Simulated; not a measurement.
# H-SiSi-F chair monolayer in a perpendicular field

Wanted: the out-of-plane response of the H-SiSi-F chair monolayer. A positive field points along +c.

Program: an electronic-structure code. Level of theory: plane-wave DFT, PBE-D3(BJ), built-in PAW, in the first sound run; inputs show where later runs differ. Results are calculated unless marked as measured.

### Step 1. The starting structure

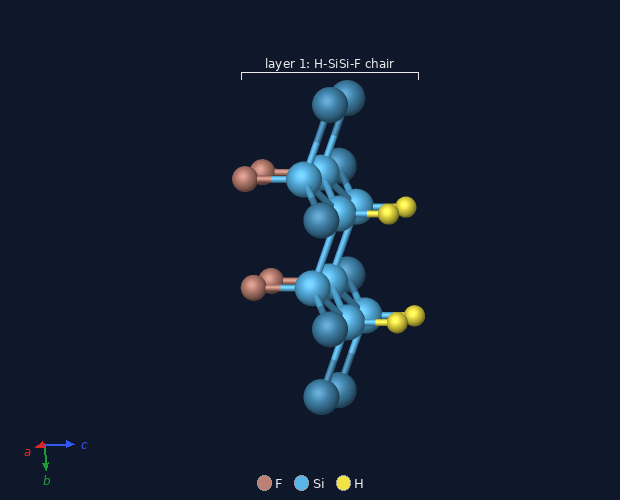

The starting structure, seen from the side, with the c axis across the page (fluorine pink, silicon blue, hydrogen yellow). 2×2×1 cells are drawn. Some periodic images of atoms are drawn too.

The cell holds 4 atoms: 1 F, 2 Si and 1 H. Its edges and angles: a = 3.663 Å, b = 3.663 Å, c = 38.640 Å, α = 90.0°, β = 90.0°, γ = 120.0°. Vacuum lies along c.

### Step 2. Relaxing the slab

The starting cell is a guess, so the in-plane lattice and the atoms are relaxed first, with the slab cut off from its images along the normal.

The input, input.yaml:

```yaml
crystal:
  lattice:
    - [3.663, 0.0, 0.0]
    - [-1.8315, 3.1722510541, 0.0]
    - [0.0, 0.0, 38.6399999995]
  atoms:
    - { symbol: F, position: [0.6666666667, 0.3333333333, 0.450310559] }
    - { symbol: Si, position: [0.6666666667, 0.3333333333, 0.4937888199] }
    - { symbol: Si, position: [0.3333333333, 0.6666666667, 0.5129399586] }
    - { symbol: H, position: [0.3333333333, 0.6666666667, 0.549689441] }
  periodic: [true, true, false]
kpoints:
  mp_grid: { grid: [12, 12, 1] }
hamiltonian:
  xc: pbe
  dispersion: d3bj
scf:
  occupations: { method: fermi_dirac, width: 0.05 }
  convergence: { dr2_threshold: 1.0e-09 }
relax:
  f_tol: 0.004
  max_steps: 90
  cell: {}
output:
  write_potential: true
  write_density: true
  volumetric_format: npy
```

Command:

```
> dft run input.yaml --threads 2 --pin off --max-ram 3072MiB --backend cpu --events-out ev --progress --plain --runs-dir out
```

Numbers of over 12 decimals in the logs are rounded to 6 here.

The log of the run:

```text
Warning: relax.cell: scf.convergence.dr2_threshold = 1e-9 eV is looser than the 2.08827558543e-10 eV advised for a relaxation that steers and ends on the stress (1e-10 eV for each atom of the cell: 4, times the square of relax.cell.stress_2d_tol = 0.05 N/m over 13.8 Å (the atoms' height at the walk's start and 5 Å past either face), 3.613e-2 GPa, over a crystal's default 0.05). What an SCF threshold leaves in a stress goes as its square root, and in the free energy as the threshold itself, and one threshold admits the most on a small cell: [figures from the program's tests cut] Set scf.convergence.dr2_threshold to 2.08827558543e-10 eV or tighter. [rest of the remark cut]
Engine: dft, x86_64-unknown-linux-gnu
Pseudopotentials: kind: paw
Pseudopotential: F, paw, valence charge 7, recommended cutoff 420 eV (normal), F.paw
Pseudopotential: Si, paw, valence charge 4, recommended cutoff 420 eV (normal), Si.paw
Pseudopotential: H, paw, valence charge 1, recommended cutoff 420 eV (normal), H.paw
Functional definition: PBE
  parameter kappa = 0.804
  parameter beta = 0.066725
  exchange = pbe_x(kappa = kappa, mu = beta*pi^2/3)
  correlation = pbe_c(beta = beta)
Crystal: 4 atoms, lattice volume = 448.995 Å³
Basis set: ecut = 420 eV, 8697 PW (Γ), exchange–correlation on 50×50×540 points (8 copies of the dense FFT grid, shifted against one another)
Bands: 12, of which v1, the nominal top of the filled ones, is band 8 counted from 1 (7 counted from 0)
Symmetry: 6 space group operations
Space group: P3m1 (ITA 156), of the structure as read, at distance tolerance 7.7e-5 Å
k-points: 19 of 144 (time reversal used)
Non-local potential: F, projectors of the file, l = 0: 2, l = 1: 2, l = 2: 1
Non-local potential: Si, projectors of the file, l = 0: 2, l = 1: 2, l = 2: 2
Non-local potential: H, projectors of the file, l = 0: 2, l = 1: 1
PAW form: soft (Blöchl's): semilocal exchange-correlation on the pseudo side does not see the compensation charge
PAW one-centre angular grid: F, 110 points (default); XC on 64 Gauss nodes
PAW one-centre angular grid: Si, 110 points (default); XC on 64 Gauss nodes
PAW one-centre angular grid: H, 110 points (default); XC on 64 Gauss nodes
Initial density: superposition of atomic densities (neutral atoms: chi_scale 0, normalization atom), corrected by the library's trained network
Initial wavefunctions: pseudopotential atomic-orbital guess
Functional: x = pbe(κ = 0.804, μ = 0.219515), c = pbe(β = 0.066725)
SCF iter   1: F=—  HF=-2096.458920 eV  |F-HF|=—  |Δ(HF+E_count)|=         —  Δρ=1.43e-3  dr2=3.06e-2  ethr=1.77e-3  ⟨swp⟩=12.6  Hψ=2567  notcnv=0
preconditioner: auto → Resta (q_TF=auto, 1.565 Å⁻¹)  ε∞=1.5  [insulator: Δε(μ)=1.538 eV  Ē_g=9.247 eV  σ=0.050 eV  W_gap=1.00  n_scr=18 (ndim 8)  ℏωp=6.6 eV  f_vac=0.829  D(μ)=0.00/eV (n_scr^D=0)  ε∞_Penn≈1.5  vacuum switching on, ρ_ref=6.2e-3 e/Å³]
SCF iter   2: F=—  HF=-2096.456751 eV  |F-HF|=—  |Δ(HF+E_count)|=   2.17e-3  Δρ=9.84e-4  dr2=1.37e-2  ethr=1.92e-4  ⟨swp⟩=4.6  Hψ=679  notcnv=0
SCF iter   3: F=—  HF=-2096.454618 eV  |F-HF|=—  |Δ(HF+E_count)|=   2.13e-3  Δρ=4.37e-4  dr2=1.03e-3  ethr=8.56e-5  ⟨swp⟩=3.5  Hψ=425  notcnv=0
SCF iter   4: F=—  HF=-2096.455185 eV  |F-HF|=—  |Δ(HF+E_count)|=   5.67e-4  Δρ=1.41e-4  dr2=1.08e-4  ethr=6.45e-6  ⟨swp⟩=2.9  Hψ=485  notcnv=0
SCF iter   5: F=—  HF=-2096.455343 eV  |F-HF|=—  |Δ(HF+E_count)|=   1.58e-4  Δρ=4.68e-5  dr2=9.11e-6  ethr=6.73e-7  ⟨swp⟩=2.6  Hψ=457  notcnv=0
SCF iter   6: F=—  HF=-2096.455343 eV  |F-HF|=—  |Δ(HF+E_count)|=   3.62e-7  Δρ=1.89e-5  dr2=1.21e-6  ethr=5.70e-8  ⟨swp⟩=3.1  Hψ=515  notcnv=0
SCF iter   7: F=—  HF=-2096.455350 eV  |F-HF|=—  |Δ(HF+E_count)|=   7.07e-6  Δρ=2.70e-6  dr2=2.53e-8  ethr=7.54e-9  ⟨swp⟩=2.8  Hψ=451  notcnv=0
SCF iter   8: F=—  HF=-2096.455350 eV  |F-HF|=—  |Δ(HF+E_count)|=   1.24e-7  Δρ=6.68e-7  dr2=1.10e-9  ethr=1.58e-10  ⟨swp⟩=2.7  Hψ=424  notcnv=0
SCF iter   9: F=-2096.455350 eV  HF=-2096.455350 eV  |F-HF|=5.73e-11  |Δ(HF+E_count)|=   4.86e-9  Δρ=9.48e-8  dr2=2.61e-11  ethr=6.25e-12  ⟨swp⟩=11.5  Hψ=1791  notcnv=0
SCF 1 converged in 9 iterations: F = -2096.455350 eV  dr2 = 2.61e-11
  greatest PAW one-centre occupation: 0.932 electrons in one spin orbital (limit 2), on the F atom at site 0 (counted from 0), in its partial waves of l = 0
relax step   1: F+E_penalty+E_count = -2096.45535000 eV  Δ(F+E_penalty+E_count) = +0.000e0 eV  max|allowed force component| = 2.359e0 eV/Å  Δτ_max = 0.0000 Å  P = +6.269 N/m  Ω = 448.995 Å³  fix = [c, alpha, beta]  reactions: c +0.000 N/m  (9 SCF iters, accepted)
Crystal: 4 atoms, lattice volume = 476.290 Å³
Basis set: ecut = 420 eV, 9321 PW (Γ), exchange–correlation on 50×50×540 points (8 copies of the dense FFT grid, shifted against one another)
Initial density: handed on by an earlier stage of this run
Initial wavefunctions: those handed on with the density
iter 1 solved again at ethr=1.77e-4 eV; its pass at ethr=3.10e-3 eV (dr2=2.83e-2 eV) is discarded
SCF iter   1: F=—  HF=-2096.731867 eV  |F-HF|=—  |Δ(HF+E_count)|=         —  Δρ=2.33e-3  dr2=2.90e-2  ethr=1.77e-4  ⟨swp⟩=2.2  Hψ=2315  notcnv=0
preconditioner: auto → Resta (q_TF=auto, 1.550 Å⁻¹)  ε∞=1.5  [insulator: Δε(μ)=1.593 eV  Ē_g=9.202 eV  σ=0.050 eV  W_gap=1.00  n_scr=18 (ndim 8)  ℏωp=6.4 eV  f_vac=0.833  D(μ)=0.00/eV (n_scr^D=0)  ε∞_Penn≈1.5  vacuum switching on, ρ_ref=6.1e-3 e/Å³]
SCF iter   2: F=—  HF=-2096.723888 eV  |F-HF|=—  |Δ(HF+E_count)|=   7.98e-3  Δρ=1.02e-3  dr2=4.61e-3  ethr=1.77e-4  ⟨swp⟩=3.3  Hψ=481  notcnv=0
SCF iter   3: F=—  HF=-2096.723139 eV  |F-HF|=—  |Δ(HF+E_count)|=   7.49e-4  Δρ=1.62e-4  dr2=2.23e-4  ethr=2.88e-5  ⟨swp⟩=2.8  Hψ=471  notcnv=0
SCF iter   4: F=—  HF=-2096.723153 eV  |F-HF|=—  |Δ(HF+E_count)|=   1.41e-5  Δρ=7.87e-5  dr2=1.10e-4  ethr=1.39e-6  ⟨swp⟩=2.8  Hψ=426  notcnv=0
SCF iter   5: F=—  HF=-2096.723144 eV  |F-HF|=—  |Δ(HF+E_count)|=   9.68e-6  Δρ=4.23e-5  dr2=6.49e-6  ethr=6.86e-7  ⟨swp⟩=1.8  Hψ=272  notcnv=0
SCF iter   6: F=—  HF=-2096.723209 eV  |F-HF|=—  |Δ(HF+E_count)|=   6.51e-5  Δρ=2.32e-5  dr2=2.31e-6  ethr=4.06e-8  ⟨swp⟩=2.7  Hψ=447  notcnv=0
SCF iter   7: F=—  HF=-2096.723211 eV  |F-HF|=—  |Δ(HF+E_count)|=   2.72e-6  Δρ=4.63e-6  dr2=8.34e-8  ethr=1.44e-8  ⟨swp⟩=2.7  Hψ=428  notcnv=0
SCF iter   8: F=—  HF=-2096.723215 eV  |F-HF|=—  |Δ(HF+E_count)|=   3.89e-6  Δρ=1.16e-6  dr2=4.03e-9  ethr=5.21e-10  ⟨swp⟩=2.6  Hψ=430  notcnv=0
SCF iter   9: F=-2096.723215 eV  HF=-2096.723215 eV  |F-HF|=1.08e-10  |Δ(HF+E_count)|=   1.14e-9  Δρ=2.56e-7  dr2=1.37e-10  ethr=6.25e-12  ⟨swp⟩=11.4  Hψ=1758  notcnv=0
[...]
relax step   6: F+E_penalty+E_count = -2096.79737953 eV  Δ(F+E_penalty+E_count) = -2.848e-4 eV  max|allowed force component| = 5.730e-3 eV/Å  Δτ_max = 0.0017 Å  P = -0.010 N/m  Ω = 502.689 Å³  energy of the carried Pulay correction = -1.159e-2 eV  fix = [c, alpha, beta]  reactions: c -0.000 N/m  (6 SCF iters, accepted)
relax step   7: F+E_penalty+E_count = -2096.79740671 eV  Δ(F+E_penalty+E_count) = -2.718e-5 eV  max|allowed force component| = 2.512e-4 eV/Å  Δτ_max = 0.0002 Å  P = -0.001 N/m  Ω = 502.566 Å³  energy of the carried Pulay correction = -1.157e-2 eV  fix = [c, alpha, beta]  reactions: c -0.000 N/m  (5 SCF iters, accepted)
relax step   8: F+E_penalty+E_count = -2096.82365177 eV  Δ(F+E_penalty+E_count) = -2.625e-2 eV  max|allowed force component| = 6.743e-3 eV/Å  Δτ_max = 0.0000 Å  P = +0.398 N/m  Ω = 502.566 Å³  fix = [c, alpha, beta]  reactions: c +0.000 N/m  stress off target by 3.98e-1 N/m on what of the cell is left free  SCF on the basis re-selected at this cell (its energy is not comparable with the rows above)  (8 SCF iters)
relax step   9: F+E_penalty+E_count = -2096.82449117 eV  Δ(F+E_penalty+E_count) = -8.394e-4 eV  max|allowed force component| = 2.298e-3 eV/Å  Δτ_max = 0.0034 Å  P = +0.096 N/m  Ω = 506.857 Å³  energy of the carried Pulay correction = -8.712e-4 eV  fix = [c, alpha, beta]  reactions: c +0.000 N/m  (7 SCF iters, accepted)
relax step  10: F+E_penalty+E_count = -2096.82430580 eV  Δ(F+E_penalty+E_count) = +1.854e-4 eV  max|allowed force component| = 5.555e-4 eV/Å  Δτ_max = 0.0011 Å  P = +0.002 N/m  Ω = 508.240 Å³  energy of the carried Pulay correction = -1.166e-3 eV  fix = [c, alpha, beta]  reactions: c +0.000 N/m  (7 SCF iters, accepted)
iter 1 solved again at ethr=1.19e-6 eV; its pass at ethr=3.10e-3 eV (dr2=1.90e-4 eV) is discarded
SCF iter   1: F=—  HF=-2096.824864 eV  |F-HF|=—  |Δ(HF+E_count)|=         —  Δρ=3.27e-5  dr2=5.55e-7  ethr=1.19e-6  ⟨swp⟩=4.6  Hψ=3351  notcnv=0
eigensolver tolerance schedule: the retry pair's looser diagonalisation over-reported the residual by 340.75 of it (diagonalisation noise at 0.15 of the residual, at the tolerance the schedule requests for it); recorded, not acted on — ethr = c·dr2/N_el stays at c = 1.0e-1
preconditioner: auto → Resta (q_TF=auto, 1.533 Å⁻¹)  ε∞=1.4  [insulator: Δε(μ)=1.653 eV  Ē_g=9.286 eV  σ=0.050 eV  W_gap=1.00  n_scr=18 (ndim 8)  ℏωp=6.2 eV  f_vac=0.832  D(μ)=0.00/eV (n_scr^D=0)  ε∞_Penn≈1.4  vacuum switching on, ρ_ref=6.3e-3 e/Å³]
SCF iter   2: F=—  HF=-2096.825310 eV  |F-HF|=—  |Δ(HF+E_count)|=   4.46e-4  Δρ=1.50e-5  dr2=1.39e-7  ethr=3.47e-9  ⟨swp⟩=3.4  Hψ=544  notcnv=0
SCF iter   3: F=—  HF=-2096.825454 eV  |F-HF|=—  |Δ(HF+E_count)|=   1.43e-4  Δρ=5.83e-6  dr2=4.70e-8  ethr=8.71e-10  ⟨swp⟩=2.4  Hψ=389  notcnv=0
SCF iter   4: F=—  HF=-2096.825487 eV  |F-HF|=—  |Δ(HF+E_count)|=   3.38e-5  Δρ=1.55e-6  dr2=1.64e-8  ethr=2.94e-10  ⟨swp⟩=2.3  Hψ=396  notcnv=0
iter 5 met the thresholds in force, and the SCF goes on: an eigenvalue changes by 12.59 meV, over its tolerance of 1.10 meV (output.eigenvalues, Limitations)
SCF iter   5: F=-2096.825490 eV  HF=-2096.825489 eV  |F-HF|=5.48e-7  |Δ(HF+E_count)|=   1.75e-6  Δρ=4.49e-7  dr2=4.27e-10  ethr=6.25e-12  ⟨swp⟩=13.6  Hψ=2153  notcnv=0
iter 6 met the thresholds in force, and the SCF goes on: an eigenvalue changes by 1.023 meV, over its tolerance of 1.020 meV (output.eigenvalues, Limitations)
SCF iter   6: F=-2096.825490 eV  HF=-2096.825490 eV  |F-HF|=1.32e-7  |Δ(HF+E_count)|=   4.17e-7  Δρ=1.20e-7  dr2=3.56e-11  ethr=2.67e-12  ⟨swp⟩=8.2  Hψ=1550  notcnv=0
Mixer restart at iter 6: flushing history
SCF iter   7: F=-2096.825490 eV  HF=-2096.825490 eV  |F-HF|=1.42e-10  |Δ(HF+E_count)|=   1.32e-7  Δρ=6.35e-8  dr2=1.44e-10  ethr=1.00e-12  ⟨swp⟩=7.8  Hψ=1500  notcnv=0
SCF 11 converged in 7 iterations: F = -2096.825490 eV  dr2 = 1.44e-10
relax step  11: F+E_penalty+E_count = -2096.82548967 eV  Δ(F+E_penalty+E_count) = -1.184e-3 eV  max|allowed force component| = 7.213e-4 eV/Å  Δτ_max = 0.0000 Å  P = +0.009 N/m  Ω = 508.240 Å³  fix = [c, alpha, beta]  reactions: c +0.000 N/m  stress off target by 9.14e-3 N/m on what of the cell is left free  SCF on the basis re-selected at this cell (its energy is not comparable with the rows above)  (7 SCF iters)
basis re-selected at this cell: Δ(F+E_penalty+E_count) = -1.184e-3 eV, ΔP = +0.007 N/m vs the last step (what re-selecting the basis moved, of the pressure what is left beyond the Pulay correction that the steps carried, after the strain that the cell walked since its last selection, with what the two solves' SCF thresholds leave and, on support functions, any second-order correction that the steps lacked; it is no m [...]
WARN: The output density's exchange-correlation potential varies sharply where the density is thin. Do not read a vacuum level from v_tot or v_xc, or from such a field of the output density. On a cell that repeats whose density bears no net charge and no dipole along the vacuum's axis use v_es (v_loc + v_h of the components); under efield.dipole_correction with no amplitude use v_es + v_field, which holds any externa [...]
SCF converged after 7 iterations
an eigenvalue changed by more than its tolerance at an iteration that met the thresholds in force, so the SCF went on 2 times, its first undamped step at iteration 6: the last check found none over its tolerance
Free energy (F): -2096.825490 eV
Harris-Foulkes:  -2096.825490 eV  (|F-HF|=1.42e-10)
Internal energy: -2096.825490 eV  (E = F + TS)
E sigma→0 (E₀):  -2096.825490 eV
Fermi energy:    -4.969838 eV
--- Per-component energies (eV) ---
  E_band       = -211.015440
  E_kinetic    = 301.080943
  E_local      = -15316.812944  (includes V_loc(G=0)·N_el)
  E_nonlocal   = 126.229354
  E_hartree    = 7478.220562
  E_xc         = -198.395060
  E_vxc        = -206.245280  (∫ρ·V_xc dr)
  E_paw        = -1226.649232  (= ΣΔE_a)
  E_vpaw       = -71.709064  (= ΣTr[D̂ρ^β])
  E_aug_tail   = 0.000850  (compensation charges beyond the density's cutoff)
  E_ewald      = 6739.868447
  E_disp       = -0.368410  (pairwise vdW)
  E_smearing   = -0.000000  (= −TS)
  E_closure    = 0.000000  (closes the sum)
  Σ components = -2096.825490   (vs F -2096.825490, Δ=0.00e0)
--- Forces (eV/Å), atoms counted from 1 ---
  atom   1  F     -0.00000000     0.00000000    -0.00073506
  atom   2  Si    -0.00000000    -0.00000000     0.00043455
  atom   3  Si     0.00000000     0.00000000    -0.00019004
  atom   4  H     -0.00000000     0.00000000     0.00043544
  max |Σ_I F_I| component: 5.51e-5 eV/Å
--- 2D stress c σ (N/m, compression-positive) ---
        0.009137       0.000000       0.000000
        0.000000       0.009137      -0.000000
        0.000000      -0.000000       0.000000
  P = ½ c Tr σ = 0.0091 N/m
--- Band table (eV; the first three rows and the last of 19) ---
  k-point 0: bands = [... 4 lower, -10.6307, -9.8505, -5.8177, -5.8177, -4.1644, -2.0340, -1.9581, -1.9581]
  k-point 1: bands = [... 4 lower, -10.6402, -9.8238, -6.4167, -5.9560, -3.8094, -2.1098, -1.7343, -1.6687]
  k-point 2: bands = [... 4 lower, -10.6664, -9.7866, -7.4182, -6.2684, -3.4965, -2.2799, -1.1910, -0.9156]
  k-point 18: bands = [... 4 lower, -10.8673, -10.8039, -8.7023, -8.5232, -2.1234, -1.0082, -0.3854, 0.7703]
  the weakly bound empty levels are not read free of the cell's end (no_gap_told)
--- Relaxed structure (9 steps of the walk, 8 accepted, 2 SCFs on fresh bases) ---
  F+E_penalty+E_count = -2096.82548967 eV   max|allowed force component| = 7.213e-4 eV/Å   (the final SCF, on the basis selected at the relaxed cell)
  cell:  # Å, volume = 508.2404 Å³
    - [3.897182, 0.0, 0]
    - [-1.948591, 3.375059, 0]
    - [0, 0, 38.6399999995]
  atoms:
    - { symbol: F, position: [0.666667, 0.333333, 0.451269] }
    - { symbol: Si, position: [0.666667, 0.333333, 0.493225] }
    - { symbol: Si, position: [0.333333, 0.666667, 0.511666] }
    - { symbol: H, position: [0.333333, 0.666667, 0.550569] }
```

Wall time 50 s (2 threads of Intel Xeon Platinum 8488C (Sapphire Rapids), shared host); peak memory 0.7 GiB.

Step by step:

```tsv
step	energy less that of the first step (eV)	largest force component (eV/Å)	volume (Å³)
1	0.0000	2.3587	449.00
2	-0.2679	1.2599	476.29
3	-0.3385	0.1680	501.51
4	-0.3381	0.2620	501.90
5	-0.3417	0.0104	503.65
6	-0.3420	0.0057	502.69
7	-0.3421	0.0003	502.57
8*	-0.3683	0.0067	502.57
9	-0.3691	0.0023	506.86
10	-0.3690	0.0006	508.24
11*	-0.3701	0.0007	508.24
```

Relaxation steps marked * repeat the geometry before them on a plane-wave basis chosen anew for their cell, so energy and pressure can jump there. Relaxation step 4 was tried and not accepted.

The run keeps the 6 symmetry operations that it works with, so distortions that break them were not tested.

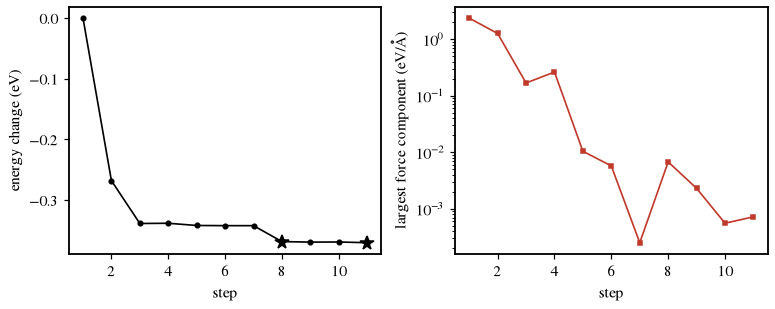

Energy and largest force along the relaxation. Stars mark steps on a basis chosen anew.

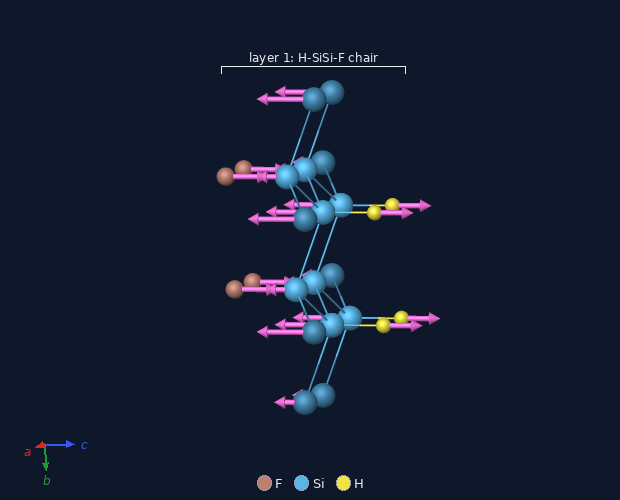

Displacements in the relaxation, exaggerated, measured against the changing cell; the longest in the cell stands for 0.05 Å. 2×2×1 cells are drawn. Some periodic images of atoms are drawn too.

```tsv
cell as run	before	after	change
a (Å)	3.663	3.897	+6.4 %
b (Å)	3.663	3.897	+6.4 %
```

The atoms that moved most (Å, along periodic axes as changes of fractional coordinates times the final cell, across vacuum about the mean position):

```tsv
atom	dx	dy	dz	length
Si3	0.000	0.000	-0.049	0.049
F1	0.000	0.000	0.037	0.037
H4	0.000	0.000	0.034	0.034
Si2	0.000	0.000	-0.022	0.022
```

The relaxed structure:

```xyz
4
Lattice="3.8972 0.0000 0.0000 -1.9486 3.3751 0.0000 0.0000 0.0000 38.6400" Properties=species:S:1:pos:R:3
F     1.9486    1.1250   17.4370
Si    1.9486    1.1250   19.0582
Si    0.0000    2.2500   19.7708
H     0.0000    2.2500   21.2740
```

The lattice constant a goes from 3.663 to 3.897 Å.

(Part 1 of 4 ends here.)

[Logs are printed without paths, hosts, clocks, repeated set-up lines and the standing remarks that a program may print on its own settings, such as how far it seeks lower states.]

[Hosts, paths, dates, database ids (printed as entryN), source tags and the programs' standing remarks are cut or masked in the printed files.]

[Maps of the electrostatic potential energy from the program leave out the sawtooth potential of an applied field or a dipole correction, so their vacuum need not be flat; planar profiles and work functions include it.]
